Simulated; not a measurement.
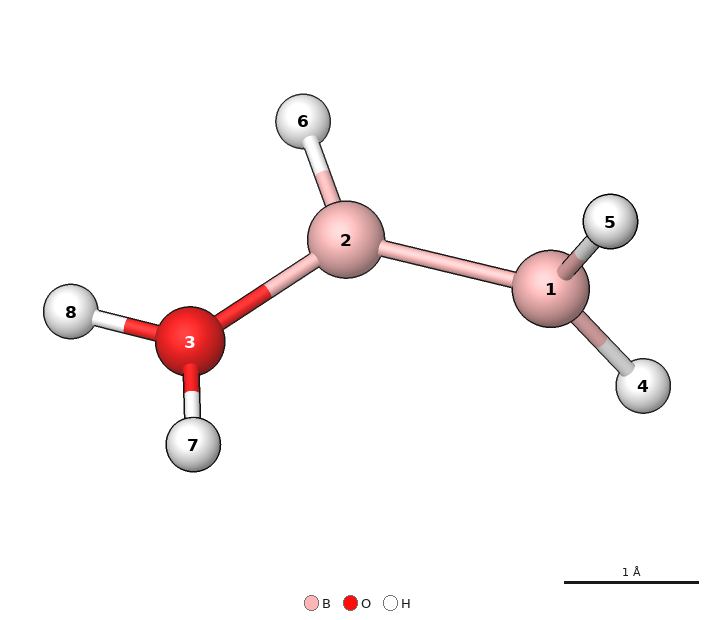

The view is orthographic, and the bar gives the scale. Charge +1, singlet. Computed geometry: PBE0-D4/def2-TZVP optimisation. No frequency run is at hand to confirm it as a minimum.

Reconstruct the coordinates (Å) as seen: x to the right, y up, z towards the viewer, origin at the mean of the atomic positions.

```xyz
8
B2H5O
B    1.41   0.04   0.18
B   -0.13   0.41  -0.33
O   -1.30  -0.35   0.07
H    2.10  -0.69  -0.46
H    1.85   0.55   1.16
H   -0.45   1.30  -1.05
H   -1.28  -1.13   0.66
H   -2.20  -0.13  -0.23
```

Time and hardware: the PBE0-D4/def2-TZVP relaxation behind this (8 atoms in its input) needed 11 s of wall time on 2 threads of Arm Neoverse V2. The host was shared, and the program was a development build.
